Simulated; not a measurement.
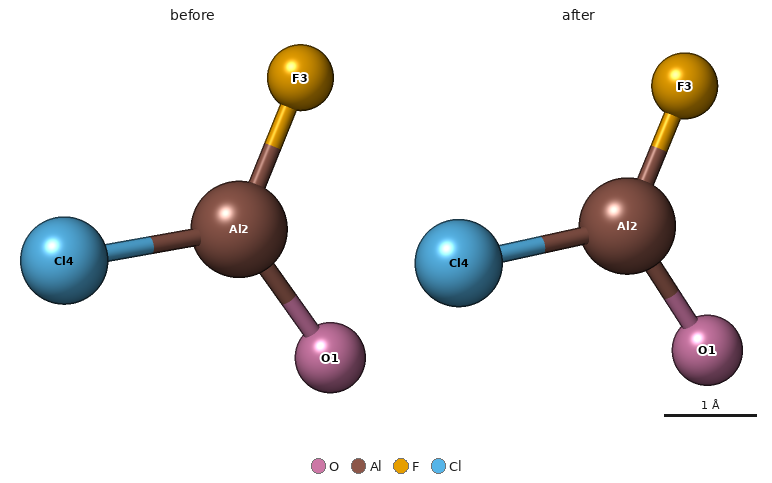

The structure of AlOClF (multiplicity 2) (coarse preliminary run) before (left) and after (right) a relaxation, at one scale.

Style: ball-and-stick. Shown at a tilt.

The start comes from a force field.

Computed with UKS PBE-D4/def2-SVP. Settings: force threshold 0.03 eV/Å; at most 200 steps.

Question: What changed between the two?

Answer: The largest move after the best rigid fit is that of O1, 0.14 Å. Largest moves by element: O 0.14 Å, Cl 0.11 Å, F 0.09 Å, Al 0.05 Å. Among the contacts that change: Al2–F3 1.796 → 1.664 Å, O1–Al2 1.856 → 1.742 Å, Al2–Cl4 2.168 → 2.088 Å. Bond angles that change, for instance: O1–Al2–Cl4 121.2° → 116.7°, F3–Al2–Cl4 119.7° → 122.7°. Over 5 geometry steps the energy falls by 0.399 eV. The largest force component goes from 2.8 to 0.0015 eV/Å. The run took of the order of 20 core-seconds on a shared host.
